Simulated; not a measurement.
System RaTe (space group P6_3/mmc, No. 194); source of the atomic positions: the end point of a relaxation at fixed volume with DFT PBE, scalar-relativistic, plane waves, PAW; the starting structure was generated, so it need not be a known form of this composition.

```cif
data_structure
_symmetry_space_group_name_H-M 'P 1'
_symmetry_Int_Tables_number 1
_cell_length_a 5.0332
_cell_length_b 5.0332
_cell_length_c 8.8049
_cell_angle_alpha 90.000
_cell_angle_beta 90.000
_cell_angle_gamma 120.000
_cell_volume 193.17
loop_
_atom_site_label
_atom_site_type_symbol
_atom_site_fract_x
_atom_site_fract_y
_atom_site_fract_z
_atom_site_occupancy
Ra1 Ra 0.00000 0.00000 0.00000 1
Ra2 Ra 0.00000 0.00000 0.50000 1
Te1 Te 0.33333 0.66667 0.25000 1
Te2 Te 0.66667 0.33333 0.75000 1
```

Describe how the polyhedra about Ra are linked (bonds: Ra–Te below 4.1 Å).

Ra: RaTe6 octahedron, sharing edges with six neighbours, corners with twelve neighbours and faces with two neighbours.

They form a three-dimensional framework of corner-, edge- and face-sharing octahedra.

Centre to centre across a shared edge: 5.03 Å; across a shared corner: 6.69 Å; across a shared face: 4.40 Å.

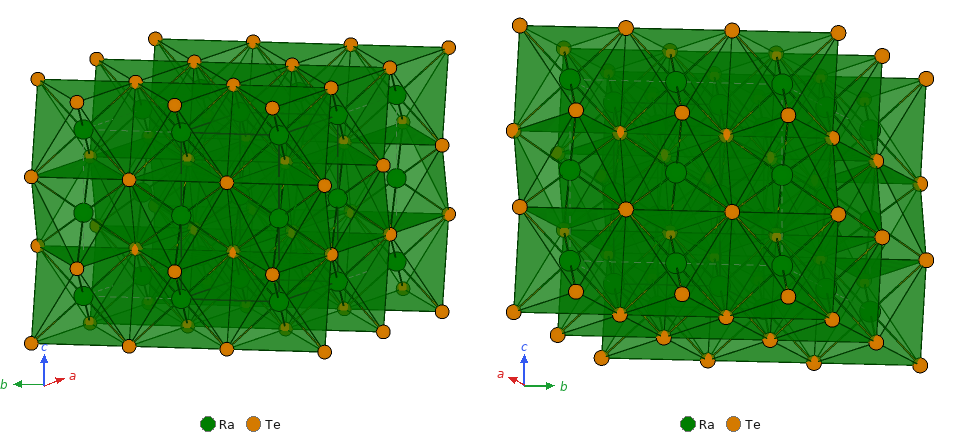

Polyhedra are drawn about Ra (bonds: Ra–Te below 4.1 Å); other atoms are plain spheres. Two views of the same piece.

Cost: a run of the PBE fixed-volume relaxation behind this (4 atoms in its input) needed 26 s (wall time) on 2 threads of Intel Xeon Platinum 8259CL (Skylake/Cascade Lake). Command: `dft run input.yaml --threads 2 --pin off --max-ram 3072MiB --backend cpu --events-out ev --progress --plain --runs-dir out`. The host was shared with other jobs. The program was a development build.
